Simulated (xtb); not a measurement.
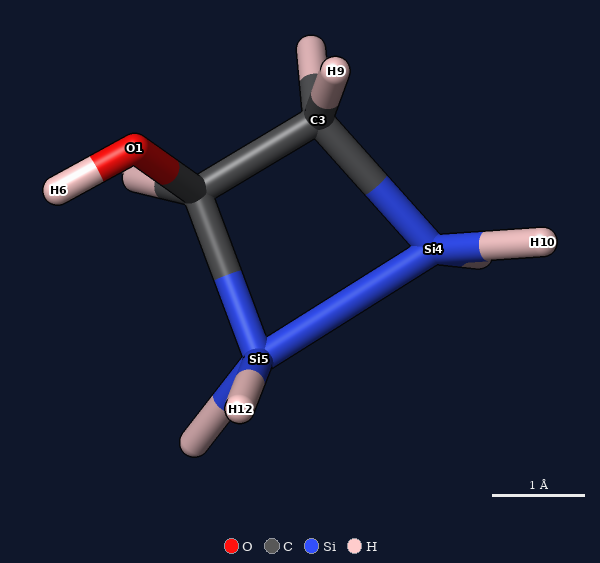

The starting structure (stick view, seen at a tilt; atoms are numbered from 1 in the order of the input).

# Molecular dynamics of C2H8OSi2 (part 1 of 2)

System: C2H8OSi2, SMILES OC1C[SiH2][SiH2]1.
Method: GFN2-xTB (xtb 6.7.1).

The geometry was optimised with GFN2-xTB.

The program's output
```
* xtb version 6.7.1
   ID    Z sym.   atoms
    1    8 o      1
    2    6 c      2, 3
    3   14 si     4, 5
    4    1 h      6-13

           -------------------------------------------------
          |                Calculation Setup                |
           -------------------------------------------------

          program call               : xtb mol.coord --md -I xcontrol --gfn 2 -P 1
          coordinate file            : mol.coord
          omp threads                :                     1

           -------------------------------------------------
          |                 G F N 2 - x T B                 |
           -------------------------------------------------

      * Hamiltonian:
        H0-scaling (s, p, d)           1.850000    2.230000    2.230000
        zeta-weighting                 0.500000
      * Dispersion:
        s8                             2.700000
        a1                             0.520000
        a2                             5.000000
        s9                             5.000000
      * Repulsion:
        kExp                           1.500000    1.000000
        rExp                           1.000000
      * Coulomb:
        alpha                          2.000000
        third order                    shell-resolved
        anisotropic                    true
        a3                             3.000000
        a5                             4.000000
        cn-shift                       1.200000
        cn-exp                         4.000000
        max-rad                        5.000000

          ...................................................
          :                      SETUP                      :
          :.................................................:
          :  # basis functions                  40          :
          :  # atomic orbitals                  38          :
          :  # shells                           20          :
          :  # electrons                        30          :
          :  max. iterations                   250          :
          :  Hamiltonian                  GFN2-xTB          :
          :  restarted?                      false          :
          :  GBSA solvation                  false          :
          :  PC potential                    false          :
          :  electronic temp.          300.0000000     K    :
          :  accuracy                    1.0000000          :
          :  -> integral cutoff          0.2500000E+02      :
          :  -> integral neglect         0.1000000E-07      :
          :  -> SCF convergence          0.1000000E-05 Eh   :
          :  -> wf. convergence          0.1000000E-03 e    :
          :  Broyden damping             0.4000000          :
          :  net charge                          0          :
          :  unpaired electrons                  0          :
          ...................................................

 iter      E             dE          RMSdq      gap      omega  full diag
   1    -15.8863332 -0.158863E+02  0.610E+00    4.10       0.0  T
   2    -15.9685486 -0.822154E-01  0.253E+00    3.42       1.0  T
   3    -15.9695244 -0.975843E-03  0.220E+00    3.72       1.0  T
   4    -15.9723647 -0.284027E-02  0.905E-01    3.67       1.0  T
   5    -15.9721768  0.187925E-03  0.556E-01    3.72       1.0  T
   6    -15.9724057 -0.228960E-03  0.256E-01    3.68       1.0  T
   7    -15.9724703 -0.645528E-04  0.948E-02    3.66       1.0  T
   8    -15.9724748 -0.455380E-05  0.589E-02    3.67       1.0  T
   9    -15.9724790 -0.421017E-05  0.130E-02    3.66       2.1  T
  10    -15.9724792 -0.127761E-06  0.427E-03    3.66       6.5  T
  11    -15.9724792 -0.106603E-07  0.127E-03    3.66      21.8  T
  12    -15.9724792 -0.390988E-08  0.470E-04    3.66      59.0  T
  13    -15.9724792 -0.287423E-09  0.226E-04    3.66     123.0  T

   *** convergence criteria satisfied after 13 iterations ***

         #    Occupation            Energy/Eh            Energy/eV
      -------------------------------------------------------------
         1        2.0000           -0.7665455             -20.8588
       ...           ...                  ...                  ...
         9        2.0000           -0.4497813             -12.2392
        10        2.0000           -0.4316267             -11.7452
        11        2.0000           -0.4290239             -11.6743
        12        2.0000           -0.4201728             -11.4335
        13        2.0000           -0.4030754             -10.9682
        14        2.0000           -0.3646615              -9.9229
        15        2.0000           -0.3503756              -9.5342 (HOMO)
        16                         -0.2157657              -5.8713 (LUMO)
        17                         -0.2063171              -5.6142
        18                         -0.1925128              -5.2385
        19                         -0.1510667              -4.1107
        20                         -0.1468322              -3.9955
       ...                                ...                  ...
        38                          1.0168111              27.6688
      -------------------------------------------------------------
                  HL-Gap            0.1346099 Eh            3.6629 eV
             Fermi-level           -0.2830707 Eh           -7.7027 eV

 SCC (total)                   0 d,  0 h,  0 min,  0.023 sec
 SCC setup                      ...        0 min,  0.000 sec (  0.657%)
 Dispersion                     ...        0 min,  0.000 sec (  0.496%)
 classical contributions        ...        0 min,  0.000 sec (  0.149%)
 integral evaluation            ...        0 min,  0.004 sec ( 17.875%)
 iterations                     ...        0 min,  0.011 sec ( 47.825%)
 molecular gradient             ...        0 min,  0.007 sec ( 32.108%)
 printout                       ...        0 min,  0.000 sec (  0.799%)

         :::::::::::::::::::::::::::::::::::::::::::::::::::::
         ::                     SUMMARY                     ::
         :::::::::::::::::::::::::::::::::::::::::::::::::::::
         :: total energy             -15.827456647694 Eh    ::
         :: gradient norm              0.000124256807 Eh/a0 ::
         :: HOMO-LUMO gap              3.662920908583 eV    ::
         ::.................................................::
         :: SCC energy               -15.972463913216 Eh    ::
         :: -> isotropic ES            0.047704592599 Eh    ::
         :: -> anisotropic ES         -0.000989111519 Eh    ::
         :: -> anisotropic XC          0.002614518547 Eh    ::
         :: -> dispersion             -0.008831933305 Eh    ::
         :: repulsion energy           0.145007265522 Eh    ::
         :: add. restraining           0.000000000000 Eh    ::
         :: total charge               0.000000000000 e     ::
         :::::::::::::::::::::::::::::::::::::::::::::::::::::

           -------------------------------------------------
          |                Property Printout                |
           -------------------------------------------------

    * Orbital Energies and Occupations

         #    Occupation            Energy/Eh            Energy/eV
      -------------------------------------------------------------
         1        2.0000           -0.7665455             -20.8588
       ...           ...                  ...                  ...
         3        2.0000           -0.6495720             -17.6758
         4        2.0000           -0.5947125             -16.1830
         5        2.0000           -0.5429733             -14.7751
         6        2.0000           -0.5415958             -14.7376
         7        2.0000           -0.4904856             -13.3468
         8        2.0000           -0.4793691             -13.0443
         9        2.0000           -0.4497813             -12.2392
        10        2.0000           -0.4316267             -11.7452
        11        2.0000           -0.4290239             -11.6743
        12        2.0000           -0.4201728             -11.4335
        13        2.0000           -0.4030754             -10.9682
        14        2.0000           -0.3646615              -9.9229
        15        2.0000           -0.3503756              -9.5342 (HOMO)
        16                         -0.2157657              -5.8713 (LUMO)
        17                         -0.2063171              -5.6142
        18                         -0.1925128              -5.2385
        19                         -0.1510667              -4.1107
        20                         -0.1468322              -3.9955
        21                         -0.1158294              -3.1519
        22                         -0.0899883              -2.4487
        23                         -0.0751367              -2.0446
        24                         -0.0620343              -1.6880
        25                         -0.0447563              -1.2179
        26                          0.0887880               2.4160
       ...                                ...                  ...
        38                          1.0168111              27.6688
      -------------------------------------------------------------
                  HL-Gap            0.1346099 Eh            3.6629 eV
             Fermi-level           -0.2830707 Eh           -7.7027 eV

     #   Z          covCN         q      C6AA      α(0)
     1   8 o        1.655    -0.461    22.061     6.341
     2   6 c        3.683     0.003    20.734     6.520
     3   6 c        3.763    -0.174    23.934     6.973
     4  14 si       3.718     0.368   100.387    19.184
     5  14 si       3.709     0.355   100.769    19.223
     6   1 h        0.805     0.270     0.818     1.421
     7   1 h        0.923    -0.024     3.518     2.933
     8   1 h        0.925     0.009     2.907     2.666
     9   1 h        0.925     0.033     2.549     2.497
    10   1 h        0.917    -0.093     5.326     3.609
    11   1 h        0.917    -0.095     5.402     3.635
    12   1 h        0.917    -0.088     5.152     3.550
    13   1 h        0.916    -0.103     5.681     3.728

 Mol. C6AA /au·bohr⁶  :       2409.528274
 Mol. C8AA /au·bohr⁸  :      85277.304509
 Mol. α(0) /au        :         82.279377

Wiberg/Mayer (AO) data.
largest (>0.10) Wiberg bond orders for each atom

 ---------------------------------------------------------------------------
     #   Z sym  total        # sym  WBO       # sym  WBO       # sym  WBO
```

Timing: the xtb run behind this (13 atoms in its input) needed 36 s of wall time on one thread of Intel Xeon at 2.5 GHz (Skylake/Cascade Lake). The command was `xtb mol.coord --md -I xcontrol --gfn 2 -P 1 | tee xtb.out`. The host was shared, so the time is rough.
